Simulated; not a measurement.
SiCl₃F and related structures: several calculations on one system

### Relaxation

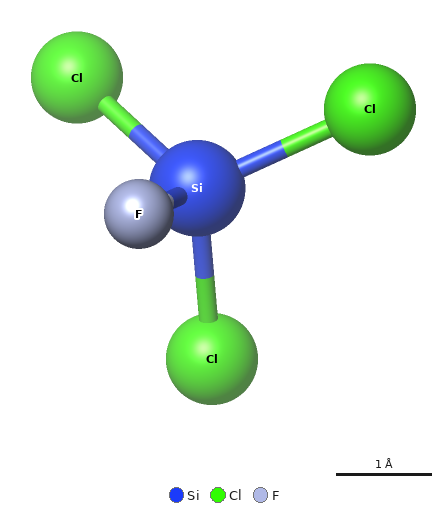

Starting structure of SiCl$_{3}$F. A ball-and-stick model, seen at a tilt.

It is one of the separated products of a reaction.

Computed with an electronic-structure code, RKS PBE0-D4/def2-TZVP.

The input:
```yaml
crystal:
  periodic: [false, false, false]
  atoms:
    - {symbol: Si, position_ang: [-1.056497, -0.021673, -0.653292]}
    - {symbol: Cl, position_ang: [0.017152, -1.636137, -1.211516]}
    - {symbol: Cl, position_ang: [-1.827568, -0.230120, 1.188339]}
    - {symbol: Cl, position_ang: [-2.547095, 0.271137, -1.987140]}
    - {symbol: F, position_ang: [-0.136242, 1.260099, -0.713400]}
basis:
  gaussian: {orbitals: def2-TZVP}
hamiltonian: {xc: pbe0, dispersion: d4}
relax: {f_tol: 0.005, max_steps: 200}
```

Launched with:
```bash
dft run in.yaml --threads 8 --pin off --events-out ev --progress --plain --max-ram 19148MiB
```

**Predict the outcome.**

The largest move after the best rigid fit is that of Si1, 0.027 Å. Largest moves by element: Si 0.027 Å, F 0.022 Å, Cl 0.021 Å. Some distances before and after: Si1–Cl3 2.007 → 2.014 Å, Si1–F5 1.579 → 1.575 Å. Over 4 geometry steps the energy falls by 1.06 kJ/mol. The largest force component goes from 0.46 to 0.0005 eV/Å. The run took 17 s on 8 threads of Intel Xeon @ 2.50GHz, with other jobs on the host.

The structure at the end:

```xyz
5

Si   -1.0709   -0.0186   -0.6763
Cl    0.0231   -1.6293   -1.1924
Cl   -1.8079   -0.2313    1.1863
Cl   -2.5623    0.2767   -1.9977
F    -0.1323    1.2459   -0.6970
```

### Relaxation

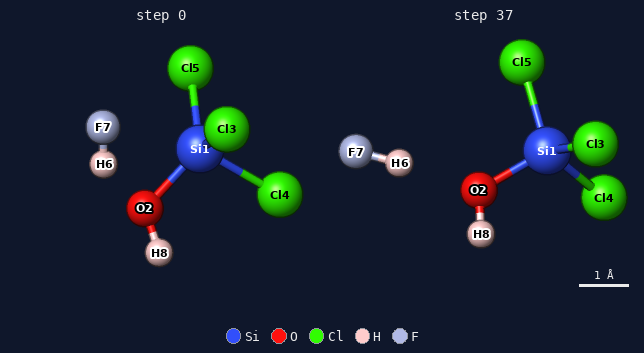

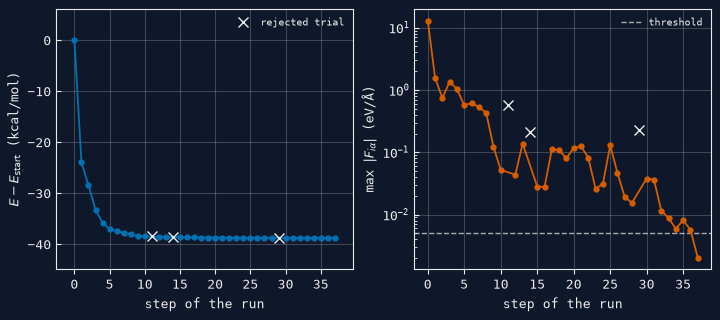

First and last geometry of a relaxation of SiH2OCl3F (started from a transition state, displaced along its imaginary mode), with the history of the run. Style: ball-and-stick. Shown at a tilt.

Method: RKS PBE0-D4/def2-TZVP. (force threshold 0.005 eV/Å; at most 200 steps)

What do the curves and the structures tell?

Answer. It converged. The energy falls by 38.7 kcal/mol in 34 accepted moves (37 points after the start). Largest force component: 13 eV/Å at the start, 0.002 eV/Å at the end. The line search rejected the trial steps at points 11, 14, 29 of the run, counted from 0. The atom that moves furthest after the best rigid fit is F7 (1.73 Å). By element the largest moves are F 1.73 Å, Cl 1.01 Å, H 0.87 Å, O 0.69 Å, Si 0.52 Å. Some distances before and after: Si1–F7 2.157 → 3.941 Å, Si1–H6 2.052 → 3.055 Å, O2–H6 1.413 → 1.759 Å, H6–F7 0.810 → 0.933 Å. Bond angles that change, for instance: O2–Si1–Cl4 98.9° → 110.2°, O2–Si1–Cl5 116.4° → 105.8°, O2–Si1–Cl3 117.7° → 110.2°. Among other motions, groups turn about Si1–O2 by about 25°. The run took 3 min on 8 threads of Intel Xeon @ 2.50GHz (shared host).

### Reaction

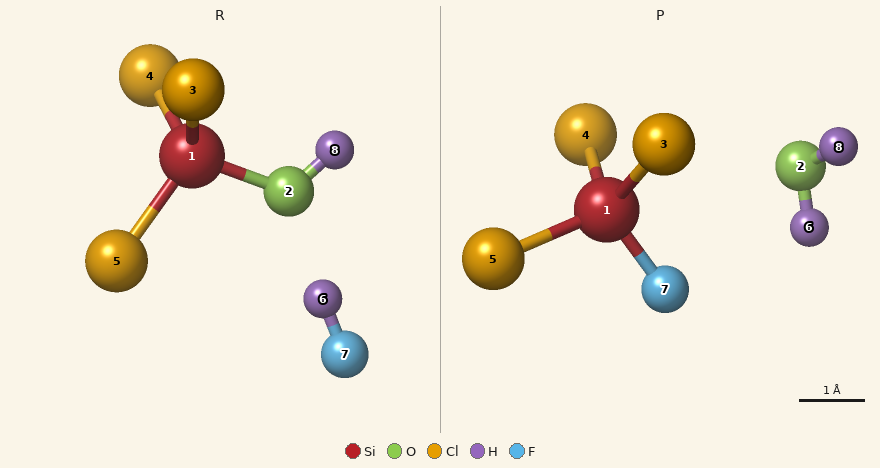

Reactant (R) and product (P) of one elementary step of SiH2OCl3F. Style: ball-and-stick. Shown at a tilt.

Stationary points at PBE0-D4/def2-TZVP, single-point energies with PBE0-D4, CCSD(T)/CBS, B2PLYP (def2-TZVPP where no basis is named). The energies are electronic, without zero-point or thermal terms, and both ends are the minima reached downhill from the saddle, with any fragments still in contact. CCSD(T)/CBS stands for a frozen-core estimate: MP2 correlation extrapolated from def2-TZVPP and def2-QZVPP, CCSD(T) minus MP2 from the smaller set.

R:
```xyz
8

Si   -0.6996   -0.7556   -0.1133
O     0.6426    0.0583    0.3417
Cl   -0.1943   -2.3835   -1.2036
Cl   -1.7339   -1.3659    1.5151
Cl   -1.7795    0.5372   -1.2082
H     1.0889    1.7199   -0.0248
F     1.3809    2.5910   -0.1848
H     1.2947   -0.4014    0.8778
```

P:
```xyz
8

Si   -1.0369   -0.0936   -0.6778
O     1.5143    0.1082    1.3915
Cl    0.2309   -1.5180   -1.3369
Cl   -1.8031   -0.5420    1.1226
Cl   -2.5331    0.1280   -2.0192
H     1.6325    1.0069    1.0743
F    -0.2769    1.2890   -0.6141
H     2.2721   -0.3784    1.0595
```

Predict the saddle point between them and the barrier.

Answer. Counted by bonded pieces, R holds HF + SiHCl₃O and P holds H₂O + SiCl₃F. From R over the saddle to P, bonds form: Si1–F7 (3.94 → 1.92 → 1.58 Å), O2–H6 (1.76 → 1.15 → 0.96 Å). Bonds break: Si1–O2 (1.63 → 1.76 → 3.29 Å), H6–F7 (0.93 → 1.20 → 2.56 Å). The saddle has one imaginary mode, 820i cm⁻¹. With PBE0-D4 the barrier is 24.8 kcal/mol from R and 28.8 kcal/mol from P, and P lies 4.0 kcal/mol below R.

```
      level  barrier from R (kcal/mol)  barrier from P (kcal/mol)  P less R (kcal/mol)
    PBE0-D4                       24.8                       28.8                 −4.0
CCSD(T)/CBS                       27.7                       32.1                 −4.5
     B2PLYP                       28.0                       32.6                 −4.6
```

Against CCSD(T)/CBS, B2PLYP comes closest on the barrier from R (+0.3 kcal/mol) and PBE0-D4 misses most (−2.8 kcal/mol).

Saddle geometry:

```xyz
8

Si   -0.4441   -0.2141   -0.2603
O     0.6502    0.4698    0.9397
Cl    0.2377   -1.6302   -1.5567
Cl   -1.3469   -1.4678    1.1522
Cl   -2.0223    0.9300   -0.8152
H     1.1425    0.9726    0.0299
F     0.7398    1.0352   -1.1017
H     1.0430   -0.0957    1.6121
```

The saddle point in the same view, with dashed sticks for the bonds that form or break:

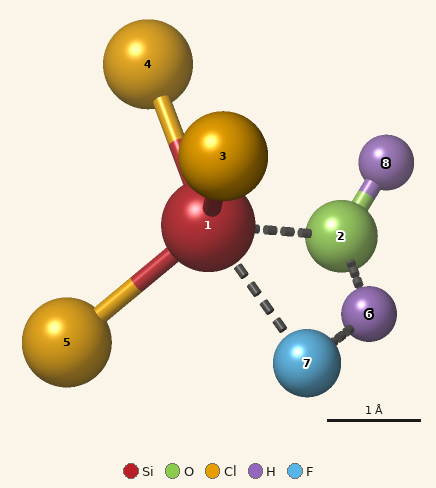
